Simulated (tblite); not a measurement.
Run report: C₂H₁₀O₂SSi₂, geometry relaxation

C₂H₁₀O₂SSi₂, SMILES CCO[SiH2]S[SiH2]O, computed with GFN2-xTB geometry optimisation, gas phase (tblite 0.8.0).

It belongs to a series of runs on one base structure; here: constitutional isomer.

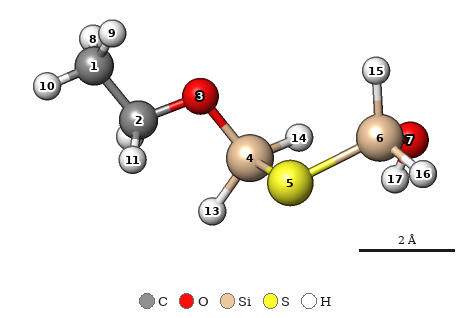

*The starting structure (ball-and-stick view, seen at a tilt; atoms are numbered from 1 in the order of the input).*

**The input**
```
{"job": {"kind": "relax", "xc": "GFN2-xTB", "basis": "xTB"}, "charge": 0, "multiplicity": 1}
C     -3.212900     0.381900     0.284900
C     -1.990100    -0.080700    -0.465800
O     -0.904500     0.686900    -0.004700
Si     0.470200     0.160600    -0.879500
S      1.634100    -0.988100     0.569700
Si     3.124200     0.352100     1.282100
O      3.591500     1.352900    -0.045900
H     -3.515300     1.336700    -0.244700
H     -2.997000     0.653800     1.322700
H     -3.994100    -0.404900     0.175800
H     -1.768900    -1.165800    -0.299600
H     -2.149100     0.123200    -1.546500
H      0.027700    -0.727700    -1.967100
H      1.222400     1.324400    -1.355400
H      2.633000     1.256200     2.337900
H      4.313000    -0.409000     1.693000
H      3.508900     0.808900    -0.866900
```

The first line tells a small driver script what to run in tblite; the rest is the geometry in Å.

Hardware: 1 CPU thread, shared host.

Run as:
```bash
OMP_NUM_THREADS=1 python <driver script> task.json out
```

**The program's output**
```
step      E/eV     max force
  0    -662.41666    2.839
  1    -662.74124    1.496
  2    -662.85964    1.173
  3    -662.90031    0.577
  4    -662.95192    0.410
  5    -662.97863    0.463
  6    -663.02210    0.579
  7    -663.05083    0.540
  8    -663.07654    0.426
  9    -663.09498    0.357
 10    -663.11275    0.439
 11    -663.13034    0.498
 12    -663.14919    0.428
 13    -663.16746    0.311
 14    -663.18059    0.219
 15    -663.18850    0.208
 16    -663.19705    0.255
 17    -663.20938    0.322
 18    -663.22308    0.340
 19    -663.23490    0.273
 20    -663.24393    0.249
 21    -663.25112    0.205
 22    -663.25815    0.193
 23    -663.26429    0.203
 24    -663.26854    0.164
 25    -663.27226    0.193
 26    -663.27680    0.182
 27    -663.28193    0.192
 28    -663.28667    0.180
 29    -663.29049    0.122
 30    -663.29368    0.130
 31    -663.29607    0.124
 32    -663.29759    0.121
 33    -663.29870    0.100
 34    -663.29988    0.099
 35    -663.30169    0.103
 36    -663.30275    0.083
 37    -663.30370    0.076
 38    -663.30445    0.061
 39    -663.30551    0.081
 40    -663.30683    0.093
 41    -663.30816    0.065
 42    -663.30910    0.065
 43    -663.30974    0.077
 44    -663.31045    0.078
 45    -663.31146    0.098
 46    -663.31280    0.088
 47    -663.31430    0.083
 48    -663.31576    0.094
 49    -663.31720    0.122
 50    -663.31891    0.121
 51    -663.32076    0.129
 52    -663.32269    0.131
 53    -663.32458    0.132
 54    -663.32711    0.151
 55    -663.33010    0.151
 56    -663.33465    0.166
 57    -663.33692    0.122
 58    -663.33900    0.096
 59    -663.34033    0.090
 60    -663.34165    0.087
 61    -663.34294    0.070
 62    -663.34401    0.087
 63    -663.34554    0.106
 64    -663.34717    0.099
 65    -663.34884    0.086
 66    -663.35020    0.081
 67    -663.35117    0.071
 68    -663.35185    0.058
 69    -663.35247    0.067
 70    -663.35323    0.082
 71    -663.35429    0.110
 72    -663.35583    0.108
 73    -663.35748    0.092
 74    -663.35889    0.114
 75    -663.36014    0.108
 76    -663.36177    0.126
 77    -663.36348    0.093
 78    -663.36550    0.079
 79    -663.36686    0.108
 80    -663.36815    0.076
 81    -663.36924    0.081
 82    -663.37060    0.073
 83    -663.37180    0.089
 84    -663.37284    0.060
 85    -663.37334    0.036
 86    -663.37371    0.048
 87    -663.37409    0.060
 88    -663.37473    0.062
 89    -663.37533    0.054
 90    -663.37579    0.061
 91    -663.37610    0.051
 92    -663.37634    0.035
 93    -663.37655    0.034
 94    -663.37679    0.038
 95    -663.37709    0.046
 96    -663.37745    0.043
 97    -663.37778    0.033
 98    -663.37801    0.039
 99    -663.37817    0.034
100    -663.37833    0.037
101    -663.37855    0.046
102    -663.37881    0.039
103    -663.37900    0.035
104    -663.37913    0.023
105    -663.37924    0.019
106    -663.37934    0.055
107    -663.37945    0.037
108    -663.37959    0.031
109    -663.37971    0.021
110    -663.37982    0.021
111    -663.37994    0.026
112    -663.38004    0.032
113    -663.38014    0.027
114    -663.38024    0.031
115    -663.38032    0.027
116    -663.38040    0.026
117    -663.38050    0.029
118    -663.38066    0.040
119    -663.38091    0.050
120    -663.38124    0.045
121    -663.38155    0.038
122    -663.38178    0.035
123    -663.38201    0.036
124    -663.38233    0.050
125    -663.38281    0.065
126    -663.38342    0.079
127    -663.38410    0.082
128    -663.38477    0.061
129    -663.38541    0.060
130    -663.38602    0.066
131    -663.38666    0.077
132    -663.38741    0.115
133    -663.38840    0.117
134    -663.38985    0.083
135    -663.39107    0.085
136    -663.39163    0.075
137    -663.39213    0.040
138    -663.39225    0.115
139    -663.39251    0.048
140    -663.39278    0.048
141    -663.39315    0.042
142    -663.39388    0.079
143    -663.39444    0.069
144    -663.39507    0.070
145    -663.39548    0.047
146    -663.39582    0.042
147    -663.39619    0.045
148    -663.39657    0.067
149    -663.39700    0.069
150    -663.39755    0.063
151    -663.39834    0.081
152    -663.39918    0.078
153    -663.40002    0.067
154    -663.40048    0.065
155    -663.40076    0.076
156    -663.40108    0.071
157    -663.40136    0.043
158    -663.40178    0.057
159    -663.40265    0.072
160    -663.40347    0.093
161    -663.40473    0.113
162    -663.40642    0.117
163    -663.40592    0.274
164    -663.39876    0.548
165    -663.40971    0.473
166    -663.41180    0.299
167    -663.41346    0.139
168    -663.41378    0.165
169    -663.41584    0.095
170    -663.41695    0.174
171    -663.41868    0.157
172    -663.42191    0.201
173    -663.42565    0.191
174    -663.42672    0.247
175    -663.43156    0.191
176    -663.43407    0.107
177    -663.43624    0.117
178    -663.43840    0.154
179    -663.44054    0.146
180    -663.44261    0.116
181    -663.44457    0.096
182    -663.44565    0.059
183    -663.44636    0.076
184    -663.44686    0.059
185    -663.44721    0.043
186    -663.44754    0.045
187    -663.44797    0.047
188    -663.44842    0.060
189    -663.44885    0.049
190    -663.44928    0.045
191    -663.44973    0.044
192    -663.45024    0.054
193    -663.45057    0.079
194    -663.45079    0.036
195    -663.45103    0.064
196    -663.45124    0.048
197    -663.45145    0.043
198    -663.45154    0.029
199    -663.45163    0.029
200    -663.45174    0.020
201    -663.45184    0.022
202    -663.45196    0.023
203    -663.45203    0.023
204    -663.45211    0.021
205    -663.45222    0.020
206    -663.45231    0.016
207    -663.45235    0.020
208    -663.45238    0.018
209    -663.45240    0.011
210    -663.45242    0.012
211    -663.45244    0.010
```

**Trajectory as extended XYZ (Å, eV, eV/Å), 6 of the 212 frames kept, from step=0 to step=211**
```
17
Properties=species:S:1:pos:R:3:forces:R:3 step=0 energy=-662.41666
C    -3.2129    0.3819    0.2849   -0.9980   0.7150  -0.8240
C    -1.9901   -0.0807   -0.4658   -0.2690  -0.2020   0.3030
O    -0.9045    0.6869   -0.0047    1.9630  -0.9530  -1.8160
Si    0.4702    0.1606   -0.8795   -0.5500   0.7750   1.3530
S     1.6341   -0.9881    0.5697   -0.3670  -0.1580  -0.5290
Si    3.1242    0.3521    1.2821    1.0080   1.7380  -0.8520
O     3.5915    1.3529   -0.0459   -0.8180  -2.2260   0.5050
H    -3.5153    1.3367   -0.2447   -0.1370  -1.0190   0.7990
H    -2.9970    0.6538    1.3227   -0.0780  -0.4540  -0.2900
H    -3.9941   -0.4049    0.1758    0.3740   0.8680   0.3450
H    -1.7689   -1.1658   -0.2996   -0.3350   0.6540  -0.1650
H    -2.1491    0.1232   -1.5465    0.0750  -0.4250   0.4280
H     0.0277   -0.7277   -1.9671    0.3790   0.1280   0.2720
H     1.2224    1.3244   -1.3554   -0.2870  -0.2170   0.1110
H     2.6330    1.2562    2.3379    0.0900  -0.2350  -0.4160
H     4.3130   -0.4090    1.6930   -0.3820  -0.0040  -0.1250
H     3.5089    0.8089   -0.8669    0.3320   1.0170   0.9000
17
Properties=species:S:1:pos:R:3:forces:R:3 step=42 energy=-663.30910
C    -3.2212    0.4685    0.3273    0.0050  -0.0120   0.0180
C    -2.1944   -0.2598   -0.5284   -0.0060   0.0120  -0.0080
O    -1.0088    0.4845   -0.5454   -0.0040   0.0450   0.0060
Si    0.5173    0.1858   -0.9377    0.0330  -0.0090   0.0000
S     1.5675   -0.9445    0.5672   -0.0350  -0.0270   0.0150
Si    3.1232    0.3791    1.2286    0.0280   0.0070  -0.0060
O     3.6522    1.3120    0.0126    0.0270   0.0340   0.0130
H    -3.3500    1.4855   -0.0354    0.0040  -0.0250  -0.0260
H    -2.8786    0.5140    1.3574    0.0170  -0.0070   0.0150
H    -4.1775   -0.0451    0.2954    0.0040  -0.0330  -0.0230
H    -2.0092   -1.2690   -0.1441    0.0170   0.0370   0.0510
H    -2.5488   -0.3504   -1.5624   -0.0470  -0.0100  -0.0130
H     0.6734   -0.6409   -2.1327   -0.0010   0.0530   0.0010
H     1.0132    1.5432   -1.0130    0.0100  -0.0170  -0.0120
H     2.6372    1.3681    2.1716   -0.0140  -0.0180  -0.0400
H     4.1528   -0.5278    1.7095   -0.0350  -0.0070   0.0180
H     4.0448    0.9583   -0.7805   -0.0030  -0.0220  -0.0100
17
Properties=species:S:1:pos:R:3:forces:R:3 step=84 energy=-663.37284
C    -3.1570    0.3679    0.3720   -0.0090  -0.0010   0.0100
C    -2.0529   -0.2921   -0.4373   -0.0180   0.0120  -0.0290
O    -1.1020    0.6746   -0.8013   -0.0310   0.0330  -0.0080
Si    0.4761    0.5534   -1.0753    0.0050   0.0240  -0.0280
S     1.3194   -0.8068    0.3611    0.0100   0.0040   0.0320
Si    2.9496    0.3137    1.1966    0.0350   0.0090  -0.0040
O     3.8704    0.9339    0.0166   -0.0080  -0.0020  -0.0140
H    -3.5795    1.1960   -0.1899   -0.0070   0.0310  -0.0180
H    -2.7573    0.7498    1.3069    0.0050   0.0100   0.0170
H    -3.9423   -0.3506    0.5852   -0.0020  -0.0350   0.0240
H    -1.5702   -1.0868    0.1427    0.0070   0.0090  -0.0100
H    -2.4674   -0.7314   -1.3523    0.0220  -0.0130  -0.0150
H     0.7910   -0.0316   -2.3775    0.0060  -0.0050   0.0210
H     0.9219    1.9214   -0.9017   -0.0260  -0.0480   0.0240
H     2.5126    1.5174    1.8753   -0.0270  -0.0250   0.0100
H     3.6252   -0.6881    2.0039    0.0050   0.0190  -0.0090
H     4.1556    0.4209   -0.7349    0.0320  -0.0200  -0.0030
17
Properties=species:S:1:pos:R:3:forces:R:3 step=127 energy=-663.38410
C    -3.1795    0.3261    0.3552   -0.0550   0.0500   0.0340
C    -2.0916   -0.2889   -0.5098   -0.0280   0.0030   0.0050
O    -1.1491    0.6925   -0.8573   -0.0150  -0.0290  -0.0100
Si    0.4509    0.6127   -0.9936   -0.0130   0.0550   0.0080
S     1.2160   -0.6712    0.5519    0.0580  -0.0180   0.0240
Si    3.0063    0.3381    1.1876   -0.0130  -0.0020  -0.0570
O     3.8855    0.8332   -0.0821    0.0080  -0.0570   0.0230
H    -3.6857    1.1233   -0.1854    0.0250  -0.0220   0.0040
H    -2.7424    0.7457    1.2581    0.0040  -0.0210  -0.0060
H    -3.9062   -0.4340    0.6317    0.0250   0.0170  -0.0110
H    -1.5993   -1.1053    0.0293    0.0280   0.0100  -0.0050
H    -2.5277   -0.6912   -1.4314    0.0330  -0.0120  -0.0310
H     0.8831    0.0141   -2.2558    0.0060  -0.0010   0.0250
H     0.8385    1.9951   -0.8013   -0.0110  -0.0210   0.0000
H     2.6860    1.5995    1.8227    0.0030   0.0130   0.0040
H     3.6697   -0.6631    2.0071   -0.0160   0.0200  -0.0320
H     4.2384    0.2348   -0.7371   -0.0390   0.0160   0.0260
17
Properties=species:S:1:pos:R:3:forces:R:3 step=169 energy=-663.41584
C    -3.0592    0.2397    0.2681    0.0210   0.0190   0.0090
C    -2.0378   -0.4432   -0.6280   -0.0040   0.0200  -0.0050
O    -1.1362    0.4786   -1.1849    0.0420  -0.0480   0.0110
Si    0.3281    0.9647   -0.7290   -0.0230   0.0340  -0.0180
S     1.0520   -0.3199    0.8325   -0.0270  -0.0170  -0.0130
Si    3.0503    0.4287    1.0992   -0.0100   0.0380   0.0460
O     3.8883    0.1802   -0.2632    0.0040   0.0090   0.0230
H    -3.5988    1.0054   -0.2827    0.0000   0.0000  -0.0400
H    -2.5544    0.7092    1.1070    0.0330   0.0110   0.0440
H    -3.7661   -0.4939    0.6452    0.0020  -0.0030  -0.0070
H    -1.4832   -1.1936   -0.0548   -0.0100  -0.0020   0.0020
H    -2.5384   -0.9352   -1.4693    0.0070   0.0040   0.0050
H     1.1470    0.8459   -1.9289   -0.0180  -0.0100   0.0670
H     0.2905    2.3087   -0.1641   -0.0500  -0.0070  -0.0150
H     3.0545    1.8707    1.2466    0.0110  -0.0210  -0.0160
H     3.5550   -0.3374    2.2266   -0.0360  -0.0050  -0.0200
H     3.8015   -0.6472   -0.7303    0.0580  -0.0210  -0.0720
17
Properties=species:S:1:pos:R:3:forces:R:3 step=211 energy=-663.45244
C    -2.9380    0.3700    0.2469   -0.0010  -0.0010   0.0020
C    -2.1186   -0.5533   -0.6404    0.0010   0.0020  -0.0010
O    -1.0761    0.1221   -1.2891    0.0060   0.0000  -0.0070
Si    0.2521    0.8078   -0.6962    0.0020  -0.0060   0.0030
S     1.1304   -0.4938    0.7659    0.0020   0.0040   0.0050
Si    3.0355    0.4486    1.0938   -0.0060   0.0040  -0.0070
O     3.9395    0.3998   -0.2479   -0.0040   0.0070   0.0060
H    -3.2915    1.2220   -0.3289    0.0030  -0.0010  -0.0020
H    -2.3254    0.7316    1.0691    0.0020   0.0020  -0.0020
H    -3.7922   -0.1669    0.6497    0.0020  -0.0010   0.0060
H    -1.6978   -1.3701   -0.0429   -0.0030   0.0040  -0.0010
H    -2.7455   -0.9778   -1.4315    0.0000  -0.0030   0.0010
H     1.0638    0.9041   -1.8933    0.0010   0.0000  -0.0010
H     0.0070    2.0752   -0.0131   -0.0010   0.0030  -0.0020
H     2.8851    1.8738    1.3050    0.0010  -0.0040   0.0030
H     3.5879   -0.3287    2.1890    0.0020  -0.0060   0.0000
H     4.0768   -0.4028   -0.7458   -0.0070  -0.0020  -0.0020
```

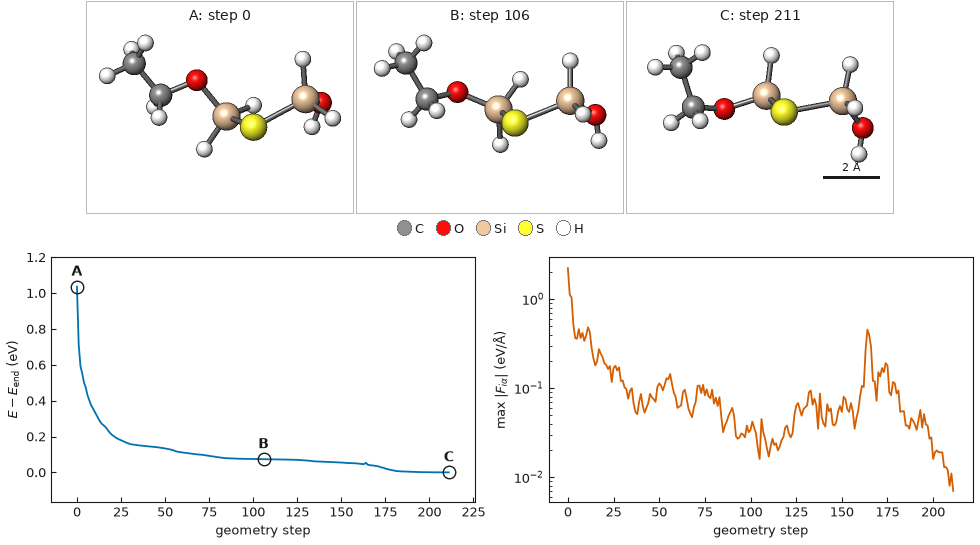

*Frames of the relaxation (ball-and-stick view, seen at a tilt) above the curves, on which the letters mark them (steps are counted from 0).*

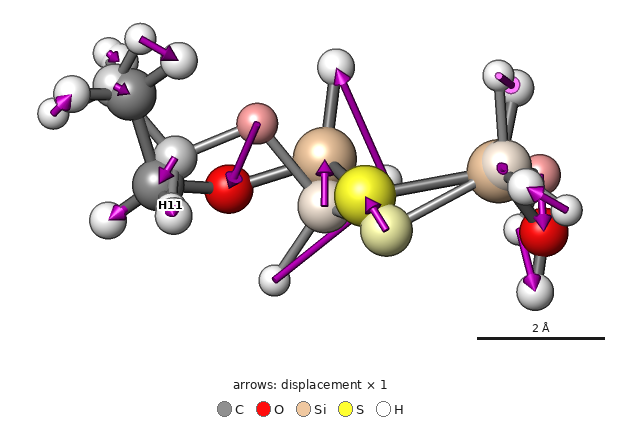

*Start (faint) and end (solid) with the displacements as pink arrows, at true length (ball-and-stick view, seen at a tilt). The two geometries are laid on each other by the best rigid fit.*

The largest moves after the best rigid fit, 2.09 Å, are those of H13 and H14. Largest moves by element: H 2.09 Å, O 1.38 Å, Si 0.78 Å, S 0.67 Å, C 0.51 Å. Distances before and after: Si6–O7 1.727 → 1.619 Å, O3–Si4 1.712 → 1.608 Å, C1–H8 1.133 → 1.087 Å, Si4–S5 2.185 → 2.146 Å. Among the angles that change: C2–O3–Si4 106.5° → 130.5°, Si6–O7–H17 107.3° → 122.6°, O3–Si4–H13 108.8° → 100.7°. The energy falls by 1.036 eV in 211 geometry steps. Largest force component: 2.2 eV/Å at the start, 0.007 eV/Å at the end. (Atoms are counted from 1 in the order of the input.)

**Key numbers**

- outcome: converged
- total energy: −663.4524 eV
- wall time: 6.1 s
- peak memory: 0.18 GiB

Hardware used: one thread of Intel Xeon at 2.5 GHz. The machine was shared with other jobs.
